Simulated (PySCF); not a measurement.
## Geometry relaxation of CH3BCl2OSi

The run: geometry relaxation of CH3BCl2OSi. Method and program: PBE0-D3(BJ)/def2-SVP geometry optimisation, gas phase (PySCF 2.14.0).

It belongs to a series of runs on one base structure; here: H on Si replaced by BCl2.

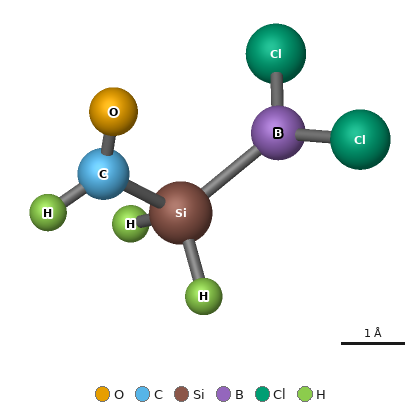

Figure 1. The structure as given in the input (ball-and-stick view, seen at a tilt). Bond lengths as drawn: B–Cl 1.70 Å, B–Si 2.03 Å, C–H 1.10 Å, C–O 1.19 Å, C–Si 1.92 Å and H–Si 1.45 to 1.47 Å.

Key numbers:

```json
{"quantity": "outcome", "value": "converged"}
{"quantity": "total energy", "value": "−1348.863201 hartree"}
{"quantity": "dipole moment", "value": "2.11 D"}
{"quantity": "point group", "value": "C1"}
{"quantity": "hardware", "value": "1 CPU thread, shared host"}
{"quantity": "wall time", "value": "27 s"}
{"quantity": "peak memory", "value": "0.45 GiB"}
```

Input:
```
{"job": {"xc": "PBE0", "basis": "def2-SVP", "d3": "d3bj", "grid": 1, "shake": 0.01, "kind": "geom"}, "charge": 0, "multiplicity": 1}
O     -1.446820     1.177810    -1.159950
C     -1.579450     0.326150    -0.345280
Si    -0.099080    -0.545050     0.513890
B      1.657370     0.203630    -0.183210
Cl     2.313390     1.622900     0.472660
Cl     2.440110    -0.520960    -1.508830
H     -2.577470    -0.012850    -0.043980
H     -0.327690    -0.307730     1.943470
H     -0.322540    -1.961060     0.277490
```

The first line tells a small driver script what to run in PySCF; the rest is the geometry in Å.

Run as:
```bash
OMP_NUM_THREADS=1 python <driver script> task.json out
```

What the program printed:
```
step   0  E = -1348.85747548  max force = 0.027383
step   1  E = -1348.86264782  max force = 0.008895
step   2  E = -1348.86300775  max force = 0.004479
step   3  E = -1348.86313181  max force = 0.002015
step   4  E = -1348.86319416  max force = 0.000482
step   5  E = -1348.86320064  max force = 0.000300
optimisation converged
```

Trajectory as extended XYZ (Å, eV, eV/Å), 6 frames, from step=0 to step=5:
```
9
Properties=species:S:1:pos:R:3:forces:R:3 step=0 energy=-36704.28145
O    -1.4468    1.1778   -1.1600    0.0637   1.4081  -1.3307
C    -1.5795    0.3261   -0.3453    0.7429  -0.7876   0.7149
Si   -0.0991   -0.5451    0.5139    0.3188   0.4732  -0.0653
B     1.6574    0.2036   -0.1832   -1.2317  -0.5822   0.3230
Cl    2.3134    1.6229    0.4727    0.4848   1.2064   0.6674
Cl    2.4401   -0.5210   -1.5088    0.5427  -0.6575  -1.0177
H    -2.5775   -0.0129   -0.0440   -0.9690  -0.2854   0.2681
H    -0.3277   -0.3077    1.9435    0.0303   0.1064   0.6138
H    -0.3225   -1.9611    0.2775    0.0175  -0.8813  -0.1734
9
Properties=species:S:1:pos:R:3:forces:R:3 step=1 energy=-36704.42220
O    -0.4208    1.3733   -0.9676    0.0633  -0.2028   0.1894
C    -0.5676    0.5135   -0.1333   -0.2875   0.0894  -0.0844
Si    0.9037   -0.3811    0.7646   -0.0751  -0.1088   0.0314
B     2.5683    0.4112   -0.0451    0.4299   0.2854  -0.0693
Cl    3.2342    1.9084    0.6191   -0.1905  -0.4574  -0.2412
Cl    3.3426   -0.3232   -1.4442   -0.1873   0.1967   0.3291
H    -1.6141    0.1903    0.1619    0.1791   0.0725  -0.0661
H     0.7498   -0.1237    2.2343    0.0348   0.0197  -0.0760
H     0.7365   -1.8555    0.5324    0.0334   0.1053  -0.0129
9
Properties=species:S:1:pos:R:3:forces:R:3 step=2 energy=-36704.43199
O    -0.3653    1.3552   -0.9507   -0.1827   0.0773  -0.0827
C    -0.5777    0.5037   -0.1257    0.2303  -0.0878   0.0846
Si    0.8988   -0.3859    0.7687   -0.1275  -0.0937   0.0849
B     2.5628    0.4173   -0.0398    0.1227   0.1766  -0.0540
Cl    3.2275    1.9087    0.5969   -0.0870  -0.1577  -0.0373
Cl    3.3212   -0.3056   -1.4382   -0.0499   0.0043   0.0689
H    -1.6304    0.2020    0.1456    0.0236   0.0919  -0.0844
H     0.7520   -0.1271    2.2346    0.0304   0.0008   0.0206
H     0.7439   -1.8550    0.5307    0.0401  -0.0117  -0.0006
9
Properties=species:S:1:pos:R:3:forces:R:3 step=3 energy=-36704.43537
O    -0.3921    1.3622   -0.9619    0.1005   0.0683  -0.0683
C    -0.5679    0.5081   -0.1316   -0.0502  -0.0383   0.0329
Si    0.8982   -0.3901    0.7727    0.0320   0.0374  -0.0187
B     2.5634    0.4163   -0.0351   -0.0595   0.0027   0.0302
Cl    3.2214    1.8994    0.5978    0.0157   0.0864   0.0648
Cl    3.3166   -0.3046   -1.4282    0.0393  -0.0827  -0.1036
H    -1.6171    0.2091    0.1385   -0.0639  -0.0460   0.0468
H     0.7576   -0.1296    2.2377   -0.0104   0.0068   0.0265
H     0.7527   -1.8575    0.5323   -0.0034  -0.0345  -0.0106
9
Properties=species:S:1:pos:R:3:forces:R:3 step=4 energy=-36704.43706
O    -0.3765    1.3596   -0.9617    0.0070   0.0126  -0.0180
C    -0.5679    0.5074   -0.1315    0.0082  -0.0164   0.0173
Si    0.8984   -0.3902    0.7731   -0.0109  -0.0199   0.0048
B     2.5607    0.4171   -0.0392   -0.0094   0.0248   0.0104
Cl    3.2110    1.9032    0.6042    0.0060   0.0008  -0.0047
Cl    3.3169   -0.3073   -1.4339    0.0016  -0.0063  -0.0036
H    -1.6206    0.2116    0.1379   -0.0071   0.0068  -0.0051
H     0.7577   -0.1283    2.2395    0.0020   0.0006  -0.0003
H     0.7529   -1.8599    0.5337    0.0025  -0.0030  -0.0009
9
Properties=species:S:1:pos:R:3:forces:R:3 step=5 energy=-36704.43724
O    -0.3674    1.3579   -0.9625   -0.0049   0.0030  -0.0079
C    -0.5662    0.5068   -0.1325    0.0125  -0.0101   0.0081
Si    0.8971   -0.3925    0.7751   -0.0098  -0.0119   0.0113
B     2.5577    0.4198   -0.0370    0.0002   0.0154   0.0016
Cl    3.2106    1.9065    0.6024   -0.0047  -0.0051  -0.0006
Cl    3.3128   -0.3068   -1.4318   -0.0003  -0.0045  -0.0023
H    -1.6214    0.2150    0.1326    0.0021   0.0113  -0.0089
H     0.7554   -0.1310    2.2416   -0.0001  -0.0020  -0.0015
H     0.7540   -1.8624    0.5343    0.0050   0.0038   0.0001
```

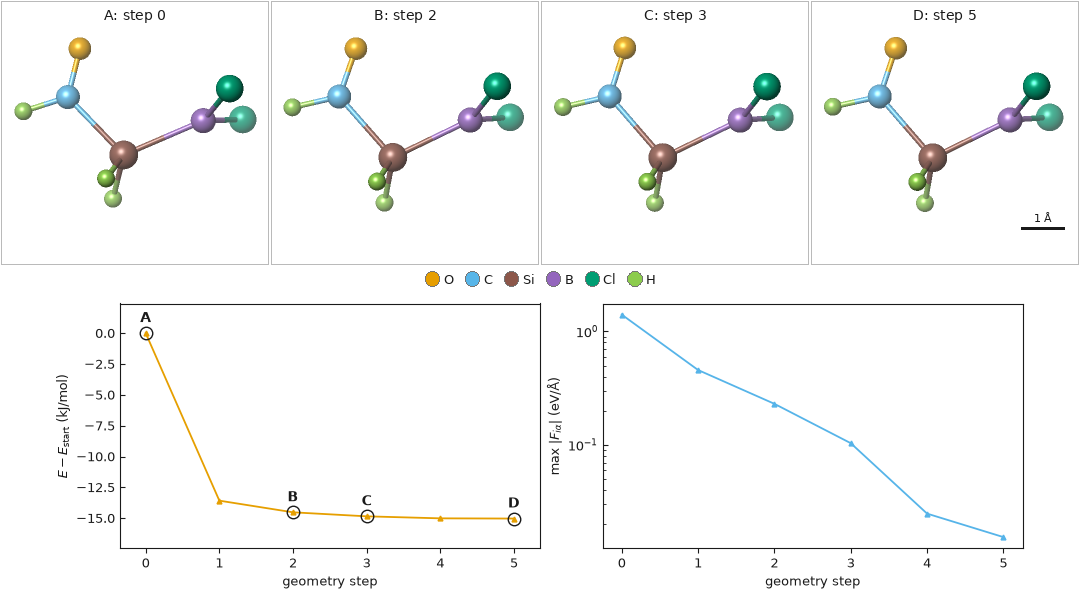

Figure 2. Frames of the relaxation (ball-and-stick view, seen on its broad side) above the curves, on which the letters mark them (steps are counted from 0).

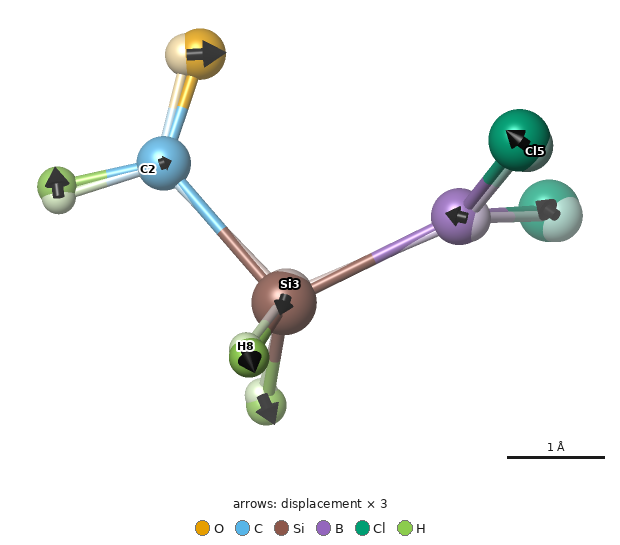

Figure 3. Start (faint) and end (solid) with the displacements as black arrows, magnified 3 times (ball-and-stick view, seen on its broad side). The two geometries are laid on each other by the best rigid fit. After 5 geometry steps the energy has fallen by 15.0 kJ/mol. The largest force component goes from 1.4 to 0.015 eV/Å. The atom that moves furthest after the best rigid fit is O1 (0.14 Å). Largest moves by element: O 0.14 Å, H 0.11 Å, Cl 0.11 Å, B 0.08 Å, Si 0.07 Å, C 0.04 Å. Distances before and after: B4–Cl5 1.696 → 1.745 Å, Si3–H9 1.453 → 1.496 Å, B4–Cl6 1.701 → 1.745 Å, C2–H7 1.096 → 1.126 Å. Among the angles that change: C2–Si3–B4 110.2° → 104.2°, C2–Si3–H8 104.0° → 107.8°, C2–Si3–H9 104.5° → 107.9°. (Atoms are counted from 1 in the order of the input.)

Hardware: one thread of Arm Neoverse V2. The machine was shared with other jobs.
